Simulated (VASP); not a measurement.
## Si: geometry relaxation (part 1 of 2)

The run: geometry relaxation of Si (2 atoms in the cell). Method and program: Kohn-Sham DFT of a periodic cell, PBE, VASP PAW PBE potentials, recommended, no spin polarisation (VASP 6.6.1).

The structure was built on a prototype by a generator; it need not be a known phase.

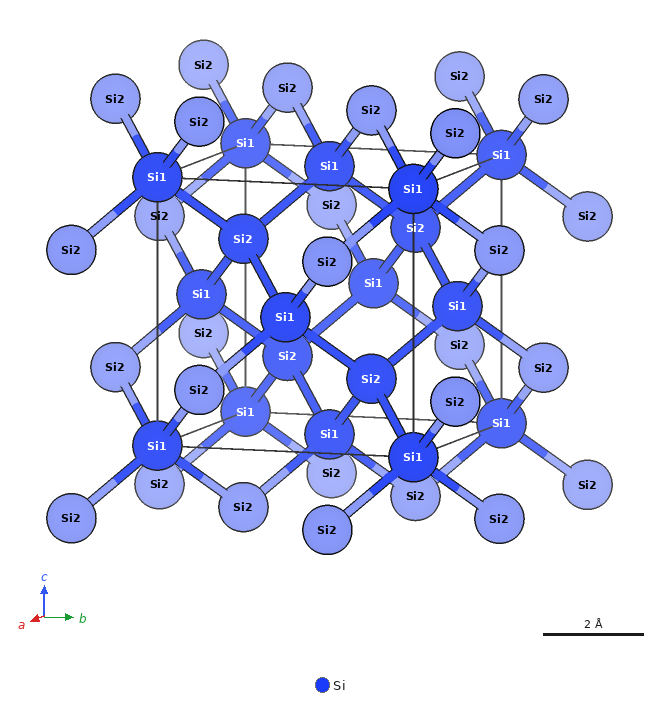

Figure 1. The starting structure (ball-and-stick view of the cell 4 times as large as that of the calculation, set on its symmetry axes, seen slightly off an axis; neighbours outside the cell are drawn fainter; atoms are numbered from 1 in the order of the input). Near neighbours in the crystal (not all of them lie inside the picture): Si has 4 Si at 2.36 Å.

### Results in brief

```csv
quantity,value
outcome,converged
space group (tolerance 0.01 Å),Fd-3m (227)
electrons treated,8
free energy,−10.8193 eV
Fermi energy,5.753 eV
gap on the k-point mesh,0.62 eV
pressure,0.01 GPa
final volume,40.80 Å³
largest force (length of the vector) at the end,under 0.001 eV/Å
final cell,"a = 3.864 Å, b = 3.864 Å, c = 3.864 Å, α = 60.00°, β = 60.00°, γ = 60.00°"
hardware,"1 thread of Intel Xeon (Granite Rapids), 176 GiB of memory available, shared host"
wall time,4 s
peak memory,0.11 GiB
```

### INCAR
```
  PREC = Accurate
  ENCUT = 230
  EDIFF = 1E-6
  ISMEAR = 0
  SIGMA = 0.02
  LREAL = F
  LASPH = T
  NELM = 120
  ALGO = Normal
  ISIF = 3
  LWAVE = F
  LCHARG = F
  GGA = PE
  IBRION = 2
  NSW = 60
  EDIFFG = -0.005
```

### KPOINTS
```
Automatic mesh
0
Gamma
  10 10 10
```

### POSCAR
```
Si
1.0
    0.0000000000      2.7200000000      2.7200000000
    2.7200000000      0.0000000000      2.7200000000
    2.7200000000      2.7200000000      0.0000000000
Si
2
Direct
    0.0000000000      0.0000000000      0.0000000000
    0.2500000000      0.2500000000      0.2500000000
```

Run as:
```bash
cat potpaw_PBE.64/Si/POTCAR > POTCAR
mpirun -np 1 vasp_std > vasp.out
```

### OSZICAR
```
N       E                     dE             d eps       ncg     rms          rms(c)
DAV:   1    -0.619856552295E+00   -0.61986E+00   -0.21951E+03   752   0.417E+02
DAV:   2    -0.108834945322E+02   -0.10264E+02   -0.98676E+01  1208   0.584E+01
DAV:   3    -0.109926357475E+02   -0.10914E+00   -0.10914E+00   912   0.750E+00
DAV:   4    -0.109929790143E+02   -0.34327E-03   -0.34327E-03  1208   0.446E-01
DAV:   5    -0.109929792014E+02   -0.18708E-06   -0.18703E-06   928   0.803E-03    0.557E+00
DAV:   6    -0.108712821337E+02    0.12170E+00   -0.79433E-02   904   0.146E+00    0.341E+00
DAV:   7    -0.108159287026E+02    0.55353E-01   -0.15201E-01   944   0.216E+00    0.188E-01
DAV:   8    -0.108168934331E+02   -0.96473E-03   -0.35957E-03   840   0.437E-01    0.713E-02
DAV:   9    -0.108170985152E+02   -0.20508E-03   -0.19864E-04  1096   0.107E-01    0.574E-02
DAV:  10    -0.108171230876E+02   -0.24572E-04   -0.27430E-05   864   0.390E-02    0.860E-03
DAV:  11    -0.108171228397E+02    0.24792E-06   -0.59990E-07  1056   0.515E-03
   1 F= -.10817123E+02 E0= -.10817123E+02  d E =-.108171E+02
       N       E                     dE             d eps       ncg     rms          rms(c)
DAV:   1    -0.108212322057E+02   -0.41091E-02   -0.11284E-01   936   0.187E+00    0.306E-01
DAV:   2    -0.108192996579E+02    0.19325E-02   -0.15533E-03   912   0.250E-01    0.178E-01
DAV:   3    -0.108183099370E+02    0.98972E-03   -0.20436E-03   872   0.228E-01    0.672E-02
DAV:   4    -0.108183100154E+02   -0.78377E-07   -0.17700E-05  1008   0.364E-02    0.628E-02
DAV:   5    -0.108183026002E+02    0.74153E-05   -0.57039E-06   880   0.168E-02    0.213E-02
DAV:   6    -0.108183027845E+02   -0.18434E-06   -0.57353E-08   528   0.213E-03
   2 F= -.10818303E+02 E0= -.10818303E+02  d E =-.117994E-02
       N       E                     dE             d eps       ncg     rms          rms(c)
DAV:   1    -0.108197469694E+02   -0.14444E-02   -0.18898E-02   920   0.769E-01    0.129E-01
DAV:   2    -0.108194352694E+02    0.31170E-03   -0.25594E-04   928   0.101E-01    0.745E-02
DAV:   3    -0.108192726341E+02    0.16264E-03   -0.33878E-04   872   0.929E-02    0.277E-02
DAV:   4    -0.108192731763E+02   -0.54218E-06   -0.28986E-06  1008   0.147E-02
   3 F= -.10819273E+02 E0= -.10819273E+02  d E =-.215034E-02
```

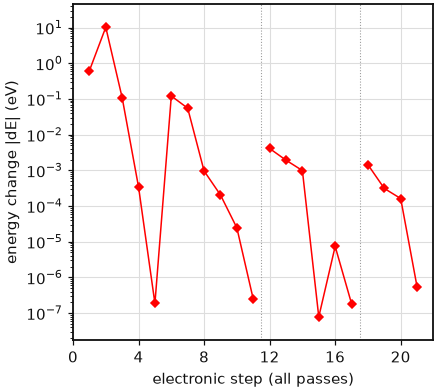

Figure 2. Convergence of the self-consistent field: energy change |dE| against the electronic step. Each stretch between dotted lines is the SCF of one geometry step of a relaxation. The 3 ionic steps take 4 to 11 electronic steps each. The density is held fixed in the first few steps, and dE rises again when its update begins.

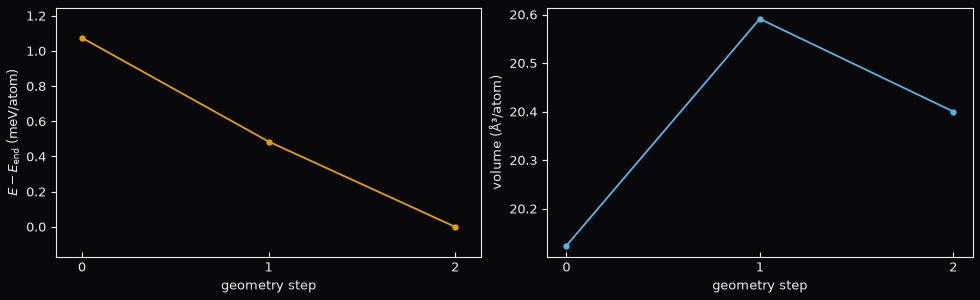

Figure 3. Progress of the relaxation, step by step (steps are counted from 0). No atom moves by more than 0.005 Å relative to the cell. Cell: a = b = c 5.440 → 5.465 Å (+0.5 %). Volume +1.4 %. Among the contacts that change: Si1–Si2 2.356 → 2.366 Å. The space group stays Fd-3m (No. 227). Over 2 geometry steps the energy falls by 1.1 meV per atom. All forces vanish by symmetry, so only the cell relaxes. (Atoms are counted from 1 in the order of the input.)

### Parts of OUTCAR
```
PREC = Accurate
   ENCUT = 230
   EDIFF = 1E-6
   ISMEAR = 0
   LREAL = F
   LASPH = T
   NELM = 120
   ISIF = 3
   GGA = PE
   IBRION = 2
   NSW = 60
   EDIFFG = -0.005

 ion  position               nearest neighbor table
   1  0.000  0.000  0.000-   2 2.36   2 2.36   2 2.36   2 2.36
   2  0.250  0.250  0.250-   1 2.36   1 2.36   1 2.36   1 2.36

  LATTYP: Found a face centered cubic cell.
 ALAT       =     5.4400000000

  Lattice vectors:

 A1 = (   0.0000000000,   2.7200000000,   2.7200000000)
 A2 = (   2.7200000000,   0.0000000000,   2.7200000000)
 A3 = (   2.7200000000,   2.7200000000,   0.0000000000)

Analysis of symmetry for initial positions (statically):
=====================================================================
 Subroutine PRICEL returns:
 Original cell was already a primitive cell.

 Routine SETGRP: Setting up the symmetry group for a
 face centered cubic supercell.

 Subroutine GETGRP returns: Found 48 space group operations
 (whereof 24 operations were pure point group operations)
 out of a pool of 48 trial point group operations.

The static configuration has the point symmetry T_d .
 The point group associated with its full space group is O_h .

Analysis of symmetry for dynamics (positions and initial velocities):
=====================================================================
 Subroutine PRICEL returns:
 Original cell was already a primitive cell.

 Routine SETGRP: Setting up the symmetry group for a
 face centered cubic supercell.

 Subroutine GETGRP returns: Found 48 space group operations
 (whereof 24 operations were pure point group operations)
 out of a pool of 48 trial point group operations.

The dynamic configuration has the point symmetry T_d .
 The point group associated with its full space group is O_h .

 Subroutine INISYM returns: Found 48 space group operations
 (whereof 24 operations are pure point group operations),
 and found     1 'primitive' translations

----------------------------------------------------------------------------------------

                                     Primitive cell

  volume of cell :      40.2473

  direct lattice vectors                    reciprocal lattice vectors
     0.000000000  2.720000000  2.720000000    -0.183823529  0.183823529  0.183823529
     2.720000000  0.000000000  2.720000000     0.183823529 -0.183823529  0.183823529
     2.720000000  2.720000000  0.000000000     0.183823529  0.183823529 -0.183823529

  length of vectors
     3.846660890  3.846660890  3.846660890     0.318391693  0.318391693  0.318391693

  position of ions in fractional coordinates (direct lattice)
     0.000000000  0.000000000  0.000000000
     0.250000000  0.250000000  0.250000000

  ion indices of the primitive-cell ions
   primitive index   ion index
                 1           1
                 2           2

----------------------------------------------------------------------------------------

 KPOINTS: Automatic mesh

Automatic generation of k-mesh.
 Grid dimensions read from file:
 generate k-points for:   10   10   10

 Generating k-lattice:

  Cartesian coordinates                     Fractional coordinates (reciprocal lattice)
    -0.018382353  0.018382353  0.018382353     0.100000000  0.000000000  0.000000000
     0.018382353 -0.018382353  0.018382353     0.000000000  0.100000000  0.000000000
     0.018382353  0.018382353 -0.018382353     0.000000000  0.000000000  0.100000000

  Length of vectors
     0.031839169  0.031839169  0.031839169

  Shift w.r.t. Gamma in fractional coordinates (k-lattice)
     0.000000000  0.000000000  0.000000000

 Subroutine IBZKPT returns following result:
 ===========================================

 Found     47 irreducible k-points:

 Following reciprocal coordinates:
            Coordinates               Weight
  0.000000  0.000000  0.000000      1.000000
  0.100000  0.000000  0.000000      8.000000
  0.200000  0.000000  0.000000      8.000000
  0.300000  0.000000  0.000000      8.000000
  0.400000  0.000000  0.000000      8.000000
  0.500000  0.000000  0.000000      4.000000
  0.100000  0.100000  0.000000      6.000000
  0.200000  0.100000  0.000000     24.000000
  0.300000  0.100000  0.000000     24.000000
  0.400000  0.100000  0.000000     24.000000
  0.500000  0.100000  0.000000     24.000000
 -0.400000  0.100000  0.000000     24.000000
 -0.300000  0.100000  0.000000     24.000000
 -0.200000  0.100000  0.000000     24.000000
 -0.100000  0.100000  0.000000     12.000000
  0.200000  0.200000  0.000000      6.000000
  0.300000  0.200000  0.000000     24.000000
  0.400000  0.200000  0.000000     24.000000
  0.500000  0.200000  0.000000     24.000000
 -0.400000  0.200000  0.000000     24.000000
 -0.300000  0.200000  0.000000     24.000000
 -0.200000  0.200000  0.000000     12.000000
  0.300000  0.300000  0.000000      6.000000
  0.400000  0.300000  0.000000     24.000000
 [... further k-points ...]
```
